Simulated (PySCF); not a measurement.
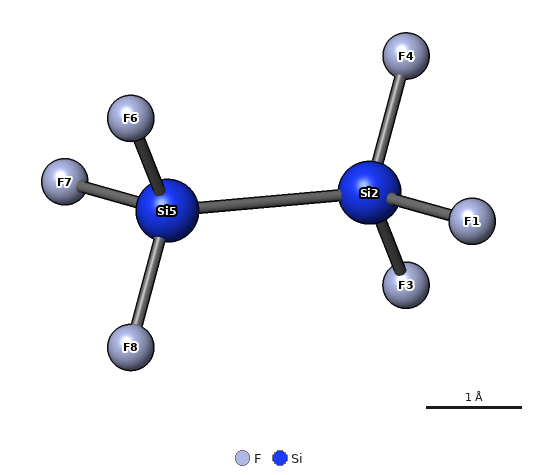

The input geometry (ball-and-stick view, seen at a tilt; atoms are numbered from 1 in the order of the input). Bond lengths as drawn: F–Si 1.58 Å and Si–Si 2.25 Å.

**Si$_{2}$F$_{6}$: NMR shielding calculation**

- system: Si$_{2}$F$_{6}$, SMILES F[Si](F)(F)[Si](F)(F)F
- method: GIAO B3LYP/pcSseg-1 NMR shielding, non-relativistic, IEF-PCM chloroform (PySCF 2.14.0)

The geometry comes from this level: GFN2-xTB. Figures and captions count atoms from 1; the log counts them from 0 in places.

Input
```
{"job": {"kind": "nmr", "xc": "B3LYP", "basis": "pcSseg-1", "pop": false, "solvent": "chloroform"}, "charge": 0, "multiplicity": 1}
F     -1.613851     1.092237    -1.208600
Si    -1.113158     0.082380    -0.097413
F     -1.832671    -1.280854    -0.456905
F     -1.835377     0.567897     1.224696
Si     1.122217    -0.072353     0.072955
F      1.843703     1.290575     0.429502
F      1.621966    -1.080754     1.185903
F      1.843400    -0.561478    -1.248399
```

The first line tells a small driver script what to run in PySCF; the rest is the geometry in Å.

Hardware: 1 CPU thread, shared host.

Command:
```bash
OMP_NUM_THREADS=1 python <driver script> task.json out
```

The program's output
```
coarse grid: 9768 points
cycle   1  E = -1178.0716443948  dE =  1.039e+00  |g| = 1.298e+00  |ddm| = 2.900e+00
cycle   2  E = -1177.6231607228  dE =  4.485e-01  |g| = 2.188e+00  |ddm| = 1.942e+00
cycle   3  E = -1178.3348693031  dE = -7.117e-01  |g| = 2.372e-02  |ddm| = 1.220e+00
cycle   4  E = -1178.3349425330  dE = -7.323e-05  |g| = 9.596e-03  |ddm| = 2.405e-02
cycle   5  E = -1178.3349529099  dE = -1.038e-05  |g| = 9.684e-04  |ddm| = 4.879e-03
cycle   6  E = -1178.3349531250  dE = -2.152e-07  |g| = 3.439e-04  |ddm| = 1.391e-03
final grid: 93480 points
cycle   7  E = -1178.4016001989  dE = -2.727e-05  |g| = 3.759e-03  |ddm| = 1.068e-02
cycle   8  E = -1178.4015977586  dE =  2.440e-06  |g| = 5.703e-03  |ddm| = 4.867e-03
cycle   9  E = -1178.4016022646  dE = -4.506e-06  |g| = 2.231e-04  |ddm| = 2.810e-03
cycle  10  E = -1178.4016022675  dE = -2.954e-09  |g| = 4.971e-05  |ddm| = 9.350e-05
cycle  11  E = -1178.4016022677  dE = -2.087e-10  |g| = 2.956e-05  |ddm| = 3.215e-05
```

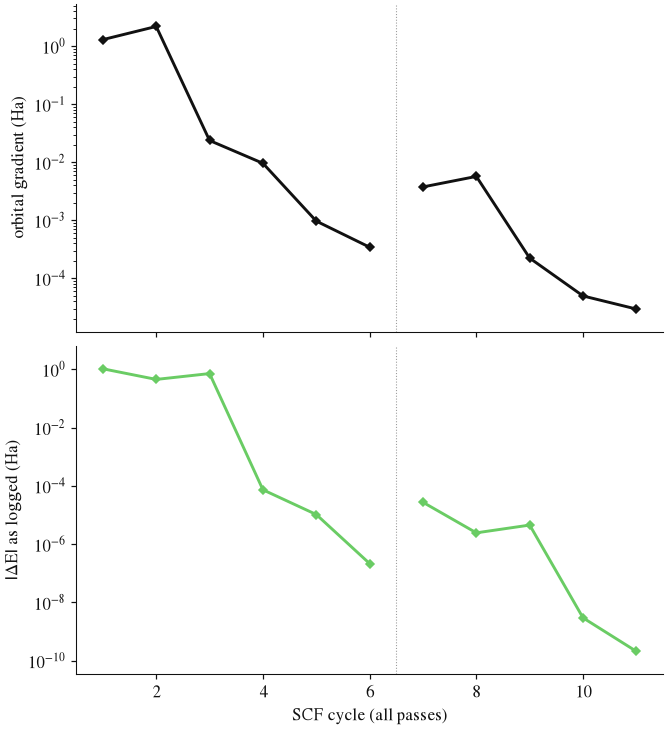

Convergence of the self-consistent field: orbital gradient and size of the energy change against the SCF cycle. The dotted line marks the change from a coarse to the final integration grid. The first 6 cycles use a coarse grid, the final grid takes over at cycle 7, and the field converges after 11 cycles in all.

```
converged SCF energy = -1178.4016022677

GIAO shielding tensors (ppm)
atom      isotropic    diamagn.    paramagn.     s11        s22        s33       span
  0 F      301.948     469.483    -167.535    238.040    273.782    394.022    155.983
  1 Si     405.181     877.119    -471.938    395.623    395.745    424.175     28.552
  2 F      301.889     469.521    -167.632    237.855    273.840    393.972    156.117
  3 F      301.932     469.535    -167.603    237.995    273.779    394.023    156.027
  4 Si     405.179     877.107    -471.928    395.656    395.700    424.182     28.526
  5 F      301.926     469.500    -167.574    237.958    273.827    393.995    156.037
  6 F      301.928     469.534    -167.606    237.986    273.789    394.008    156.022
  7 F      301.917     469.482    -167.566    237.955    273.784    394.010    156.055
```

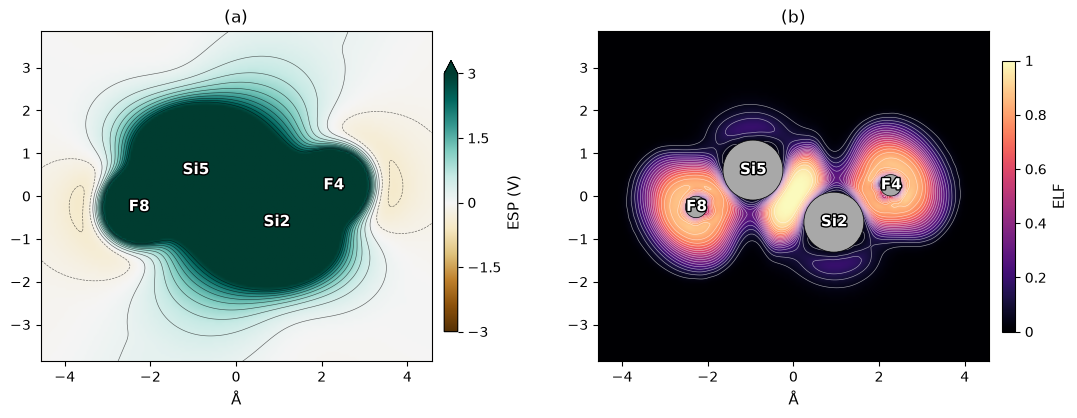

(a) electrostatic potential; (b) ELF on the plane of atoms F4, Si2 and Si5. Grey discs, where drawn, cover atomic cores. Atoms in the plane: Si and F. Si–F (1.58 Å): the ELF peaks at about 0.85 between the atoms.

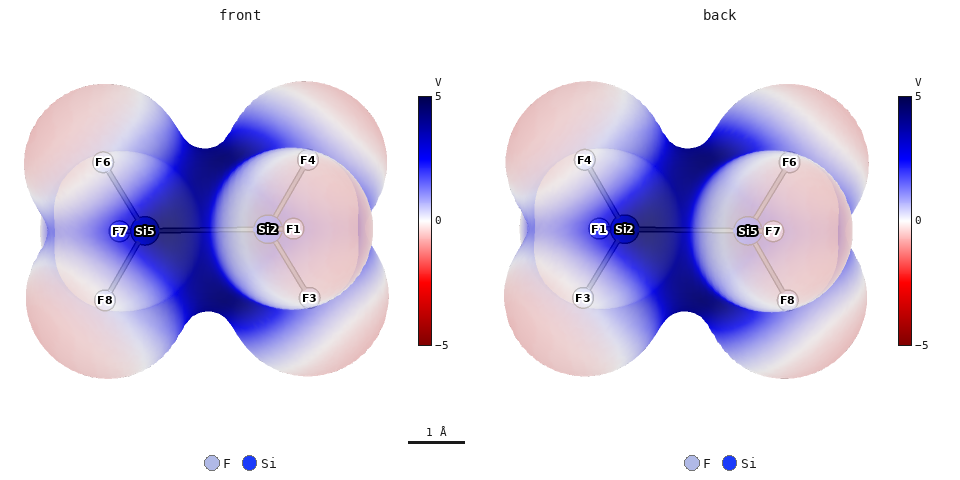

The molecular electrostatic potential painted on the density surface at 0.004 e/bohr³, seen face on and from behind; the colour scale runs from red (negative) to blue (positive). Its dipole moment is zero.

Key numbers

| quantity | value |
| --- | --- |
| outcome | converged |
| total energy | −1178.401602 hartree |
| HOMO | −10.84 eV |
| LUMO | −1.38 eV |
| dipole moment | 0.00 D |
| isotropic shielding, F | 301.9 to 301.9 ppm |
| isotropic shielding, Si | 405.2 ppm |
| wall time | 15 s |
| peak memory | 0.76 GiB |

Hardware used: one thread of Intel Xeon Platinum 8581C. The machine was shared with other jobs.
